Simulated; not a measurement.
**Ru3N: a trial structure relaxed**

Aim: relax Ru3N from this start, TiAl3 (D0_22) type (I4/mmm, No. 139), and see where it ends.

Program: an electronic-structure code. Level of theory: DFT PBE, scalar-relativistic, plane waves, PAW. These are calculated values, not measurements.

## Step 1: Starting point

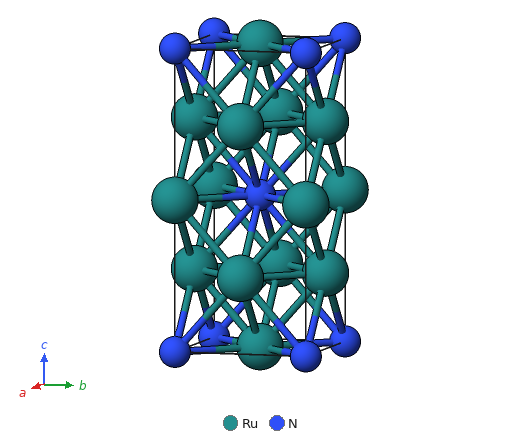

Start, viewed slightly off an axis; ruthenium teal, nitrogen blue. Atoms on the faces are drawn again on the opposite ones. The cell drawn here is the conventional one.

Coordinates:

```cif
data_structure
_symmetry_space_group_name_H-M 'I4/mmm'
_symmetry_Int_Tables_number 139
_cell_length_a 3.4571
_cell_length_b 3.4571
_cell_length_c 7.7224
_cell_angle_alpha 90.000
_cell_angle_beta 90.000
_cell_angle_gamma 90.000
_cell_volume 92.30
loop_
_atom_site_label
_atom_site_type_symbol
_atom_site_symmetry_multiplicity
_atom_site_Wyckoff_symbol
_atom_site_fract_x
_atom_site_fract_y
_atom_site_fract_z
_atom_site_occupancy
Ru1 Ru 2 b 0.50000 0.50000 0.00000 1
Ru2 Ru 4 d 0.50000 0.00000 0.25000 1
N1 N 2 a 0.00000 0.00000 0.00000 1
```

## Step 2: Quick check of gap, pressure and forces

File input.yaml:

```yaml
crystal:
  lattice:
    - [-1.7285691923, 1.7285691923, 3.8612194945]
    - [1.7285691923, -1.7285691923, 3.8612194945]
    - [1.7285691923, 1.7285691923, -3.8612194945]
  atoms:
    - { symbol: Ru, position: [0.5, 0.5, 0.0], spin: 1.0 }
    - { symbol: Ru, position: [0.25, 0.75, 0.5], spin: 1.0 }
    - { symbol: Ru, position: [0.75, 0.25, 0.5], spin: 1.0 }
    - { symbol: "N", position: [0.0, 0.0, 0.0] }
basis:
  ecutwfc: 420
kpoints:
  mp_grid: { grid: [8, 8, 8] }
hamiltonian:
  xc: pbe
scf:
  occupations: { method: gaussian, width: 0.1 }
  lower_state_search: "off"
output:
  forces: true
  stress: true
  eigenvalues: true
  populations: true
magnetization:
  spin_polarized: true
```

Run with:

```sh
dft run input.yaml --threads 1 --pin off --max-ram 2560MiB --backend cpu --events-out ev --progress --plain --runs-dir out
```

Output, shortened:

```text
Warning: RAYON_NUM_THREADS=1 ignored (pool sized by the plan → 1); use --threads N
[...]
Pseudopotentials: kind: paw
Pseudopotential: Ru, paw, valence charge 16, recommended cutoff 420 eV (normal), Ru.paw
Pseudopotential: N, paw, valence charge 5, recommended cutoff 420 eV (normal), N.paw
Functional definition: PBE
[...]
Crystal: 4 atoms, lattice volume = 46.149 Å³
Basis set: ecut = 420 eV, 917 PW (Γ), exchange–correlation on 64×64×64 points (8 copies of the dense FFT grid, shifted against one another)
Bands: 34, of which v1, the nominal top of the filled ones, is band 27 counted from 1 (26 counted from 0)
Symmetry: 16 space group operations
Space group: I4/mmm (ITA 139), of the structure as read, at distance tolerance 3.6e-5 Å
Magnetic group: BNS 139.531 (UNI 1191), of the structure as read, at distance tolerance 3.6e-5 Å
k-points: 59 of 512
[...]
WARN: the starting moments were not kept: the SCF closed with an absolute magnetisation of 9.4e-6 μB, where they sum to 3 μB in size (3 sites). That is at most 0.1 of that sum. Measured as dr2_m measures the in/out step, that magnetisation stands 1.7e-11 eV from none, at or under the [...]
Free energy (F): -18014.636228 eV
[...]
E sigma→0 (E₀):  -18014.629625 eV
Entropy (-TS):   -0.013206 eV (-3.301 meV/atom)
Fermi energy:    22.789597 eV
[...]
--- Forces (eV/Å), atoms counted from 1 ---
  atom   1  Ru     0.00000000     0.00000000     0.00000000
  atom   2  Ru    -0.00000000     0.00000000     0.00000000
  atom   3  Ru     0.00000000     0.00000000    -0.00000000
  atom   4  N      0.00000000     0.00000000    -0.00000000
[...]
--- Stress (GPa, compression-positive) ---
       28.193077      -0.000000       0.000000
       -0.000000      28.193077      -0.000000
        0.000000      -0.000000      18.597239
  P = ⅓ Tr σ = 24.9945 GPa (249.945 kbar)
--- Band table (eV; the first three rows and the last of 118) ---
[...]
--- Löwdin populations: 4 sites ---
  site symbol       q [e]    m [muB]
     0     Ru     15.6130     0.0000
     1     Ru     15.7381    -0.0000
     2     Ru     15.7381    -0.0000
     3      N      5.7001    -0.0000
  spilling = 0.003978 (of n_electrons = 53.000000)
```

It took 46 s on 1 thread of Intel Xeon at 2.50GHz (Skylake/Cascade Lake), shared host; peak memory 0.45 GiB.

Site by site:

```
atom  Löwdin electrons
 Ru1             15.61
 Ru2             15.74
 Ru3             15.74
  N4              5.70
```

The Löwdin counts miss 0.21 of the 53 electrons, which the atomic orbitals do not span, so they are no charges.

The probe gives pressure 25.0 GPa, largest force 0.00 eV/Å, gap on this mesh none (metal). Stress or forces are large, so a loose relaxation on a coarse mesh comes first.

[end of part 1 of 3]
